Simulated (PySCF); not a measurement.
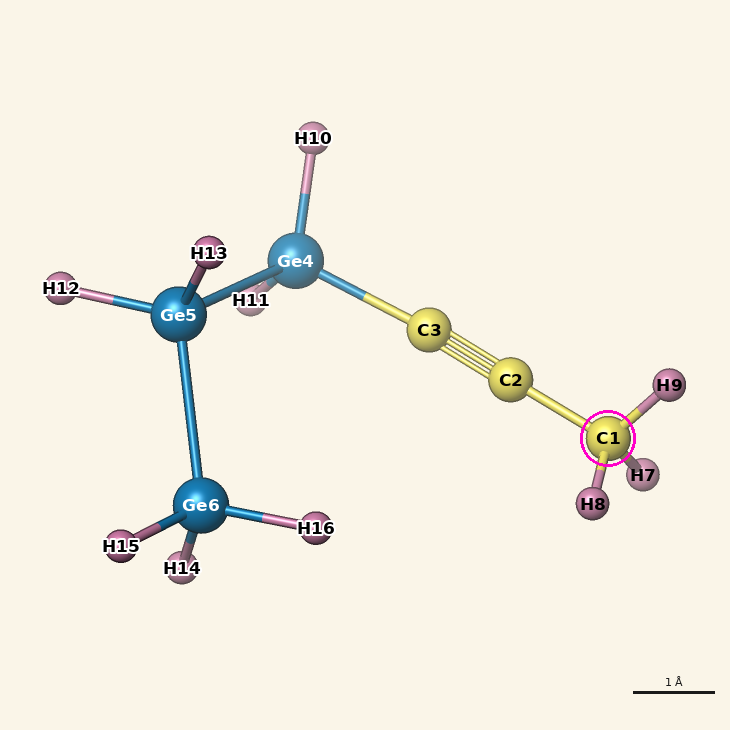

Orthographic view. Atoms fade into the background with distance from the viewer. The computed structure is the end point of a PBE0-D3(BJ)/def2-SVP optimisation. No frequency run is at hand to confirm it as a minimum.

### Name the neighbours of the circled atom.

The circled atom is C1; it is bonded to C2, H7, H8, H9.

### What is the shortest path along bonds from the circled atom to H15?

C1–C2–C3–Ge4–Ge5–Ge6–H15, 6 bonds; through space the two are 6.65 Å apart.

### Of Ge5 and H13, which is nearer the viewer?

H13; the bond to Ge5 points away from the viewer, so it looks shorter than its 1.54 Å.

### Which atom is farthest from the viewer?

H11, 2.5 Å behind the mean position.

Cost: the PBE0-D3(BJ)/def2-SVP geometry optimisation behind this (16 atoms in its input) took 5.5 min of wall time on one thread of Arm Neoverse V2, with a peak memory of 1.1 GiB. The host was shared with other jobs.
